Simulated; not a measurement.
# A ladder of methods for Si2H5 (SMILES [SiH2][SiH3])

The species is Si2H5 (7 atoms), meant as a doublet with charge 0. SMILES: `[SiH2][SiH3]`. Geometry: relaxed at PBE0-D4/def2-TZVP.

| atom | x (Å) | y (Å) | z (Å) |
| --- | --- | --- | --- |
| Si | -0.2096 | -1.3612 | -0.1911 |
| Si | 0.3579 | 0.8892 | -0.0620 |
| H | -0.0026 | -2.1239 | 1.0703 |
| H | -1.5736 | -1.6246 | -0.7256 |
| H | 0.2100 | 1.5028 | -1.4080 |
| H | -0.4958 | 1.6431 | 0.8986 |
| H | 1.7749 | 1.0068 | 0.3722 |

Each level gives the energy change with the Si1–H4 bond stretched from 1.488 to 2.233 Å (eV). The values are calculated.

| level | kind | program | value (eV) | less FCI/STO-3G | CPU time (all runs) |
| --- | --- | --- | --- | --- | --- |
| UHF/STO-3G | Hartree–Fock | unnamed code | 3.37 | +0.55 | 0.38 s |
| USVWN5/STO-3G | LDA | unnamed code | 2.90 | +0.08 | 3 s |
| U-r2SCAN/STO-3G | meta-GGA | unnamed code | 3.01 | +0.19 | 14 s |
| UB3LYP/STO-3G | global hybrid | unnamed code | 2.98 | +0.16 | 6.3 s |
| U-wB97M-V/STO-3G | range-separated hybrid | unnamed code | 3.20 | +0.38 | 76 s |
| U-wB97X/STO-3G | range-separated hybrid | unnamed code | 3.33 | +0.51 | 29 s |
| UB2PLYP/STO-3G | double hybrid | unnamed code | 3.22 | +0.40 | 6.4 s |
| UMP2/STO-3G | perturbation theory | unnamed code | 3.50 | +0.68 | 0.39 s |
| UCCSDT(Q)/STO-3G | coupled cluster or CI | unnamed code | 2.82 | 0.00 | 2.6 s |
| FCI/STO-3G | exact in the basis | unnamed code | 2.82 | 0.00 | 56 s |

FCI/STO-3G is exact within its basis and frozen core, so for wave-function methods in that basis the difference is their error; functionals converge differently with the basis, so for them it is only a difference. The first shape isn't each level's own minimum. The values span 2.82 to 3.50 eV. Spin contamination of the reference (⟨S²⟩ at least 0.1 too high) touches UHF/STO-3G, UB2PLYP/STO-3G, UMP2/STO-3G, UCCSDT(Q)/STO-3G. All rows use very small basis sets, so none should be taken for the real molecule's value. Times are those of the runs behind each value, whatever else they computed, on shared processors: orders of magnitude only.

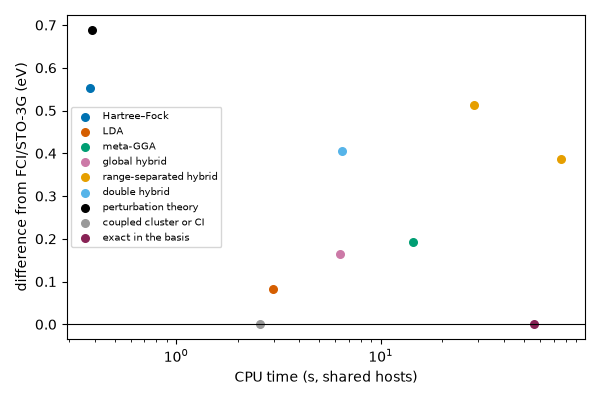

Difference from FCI/STO-3G against processor time, one point a level.

Hardware for the timed runs behind this: one thread of Arm Neoverse V1. The hosts were shared with other jobs. The program was a development build.
